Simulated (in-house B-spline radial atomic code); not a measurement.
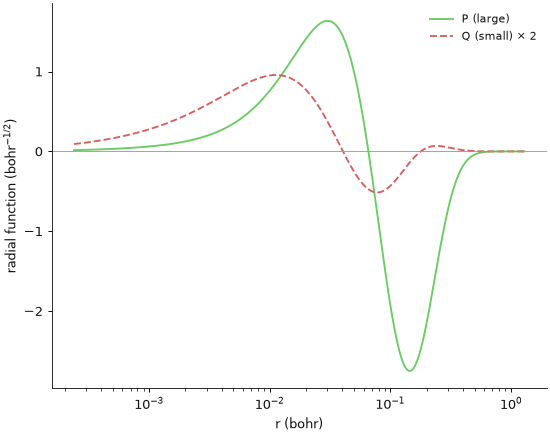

System: the polonium ion Po³⁸⁺, configuration [Ne] 3s2 3p5 3d10 4s2 4p6 4d10 4f1 (3p1/2: 2, 3p3/2: 3, 4f5/2: 0.4286, 4f7/2: 0.5714). The calculation used an in-house B-spline radial code at this level: Dirac-Hartree-Fock, average of configuration, Fermi nucleus, basis-set limit.

The plot shows the large and small radial components of one occupied spinor.

Which spinor (n, l, j) is it?

Answer. It is 3p1/2. The spinor has κ = 1: the large component has l = 1 and 1 radial node (r = 0.0658 bohr), the small one has l = 0. The small component carries 0.82 % of the norm; ⟨r⟩ = 0.157 bohr and the eigenvalue is −5518 eV. The nodes of P give n − l − 1 and its extent picks the shell; Q has as many nodes as P for κ < 0 and one more for κ > 0.

The calculation behind this took 0.72 s of wall time on one thread (processor not recorded).
